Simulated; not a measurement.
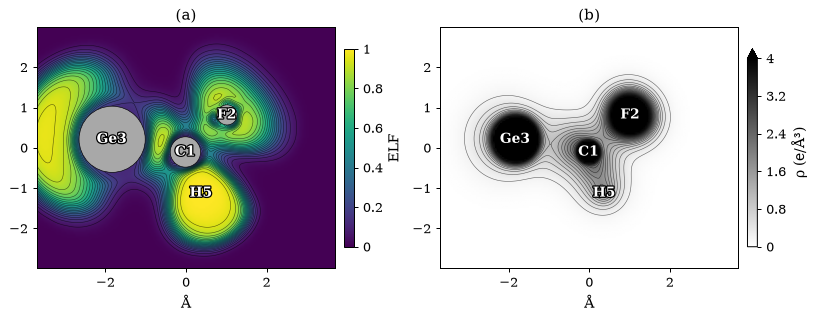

Figure. CHFGeNa (charge +1). (a) ELF; (b) electron density on the plane of atoms F2, C1 and Ge3. Grey discs cover the atomic cores in the ELF map.

Geometry: PBE0-D3(BJ)/def2-SVP.

These are results of an electronic-structure code, isolated molecule in a Gaussian basis; Kohn-Sham density functional theory, functional PBE0, not measurements.

```xyz
5

C    -3.1046   -0.7813    2.5817
F    -4.2815   -0.0573    2.5178
Ge   -1.7464   -0.6577    3.8248
Na   -5.4190   -1.7331    3.4336
H    -2.9646   -1.3773    1.6625
```

### What do the fields say about this system?

The section cuts through C, F, Ge and H sites.
C–F (1.38 Å): ρ at the midpoint is about 2 e/Å³, with its minimum of 1.6 e/Å³ about 0.5 Å from C; the ELF peaks at about 0.85 between the atoms: a polar covalent bond.
C–Ge (1.85 Å): ρ is about 1 e/Å³ halfway; the ELF peaks at about 0.90 in the valence shell of C, 0.7 Å from its nucleus, and is about 0.55 at the midpoint.
C–H (1.10 Å): the density is about 2 e/Å³ at the midpoint; the ELF climbs to about 1 towards the hydrogen, as it does in any bond to H; an ordinary covalent bond to hydrogen.

Timing: the run behind this (5 atoms in its input) took 11 s (wall time) on one thread of Arm Neoverse V1. Launch command: `dft run input.yaml --threads 1 --pin off --max-ram 2610MiB --events-out events.jsonl --progress --plain --runs-dir runs`. The host was shared, so the time is rough. The program was a development build.
